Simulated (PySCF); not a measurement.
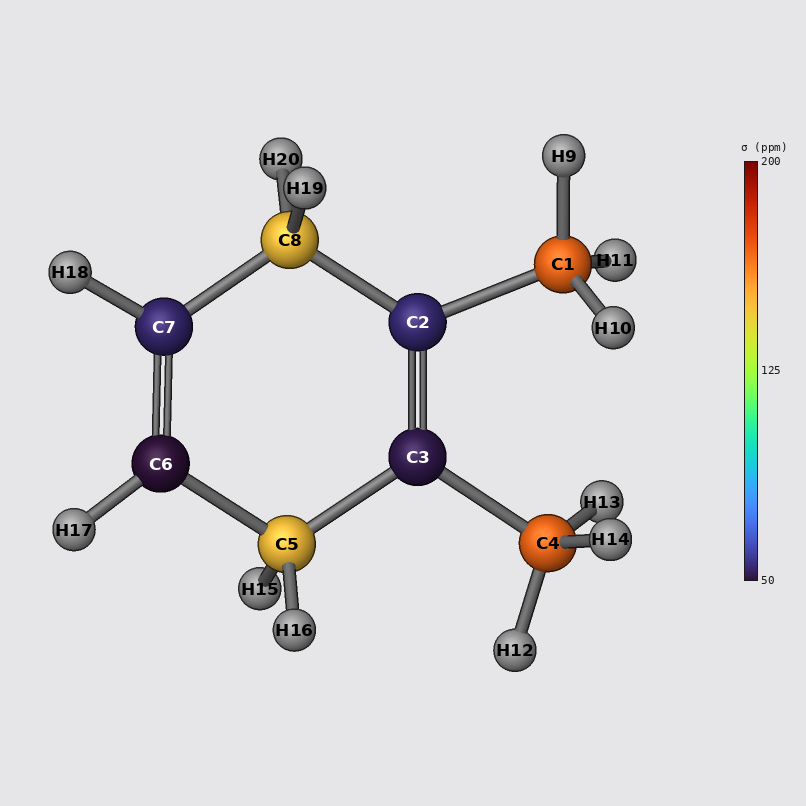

Atoms are coloured by their isotropic NMR shieldings (C only, the others grey). Geometry: a frame of a GFN2-xTB molecular-dynamics simulation, not a minimum. Properties computed with GIAO PBE0/pcSseg-1 NMR shielding, non-relativistic, gas phase (PySCF 2.14.0).

Give the isotropic NMR shieldings of the C atoms atom by atom.

| atom | σ (ppm) |
| --- | --- |
| C1 | 166.9 |
| C2 | 55.3 |
| C3 | 52.0 |
| C4 | 166.7 |
| C5 | 148.3 |
| C6 | 50.2 |
| C7 | 55.2 |
| C8 | 147.6 |

Cost: the PBE0/pcSseg-1 NMR shielding run behind this (20 atoms in its input) needed 95 s (wall time) on one thread (processor not recorded).
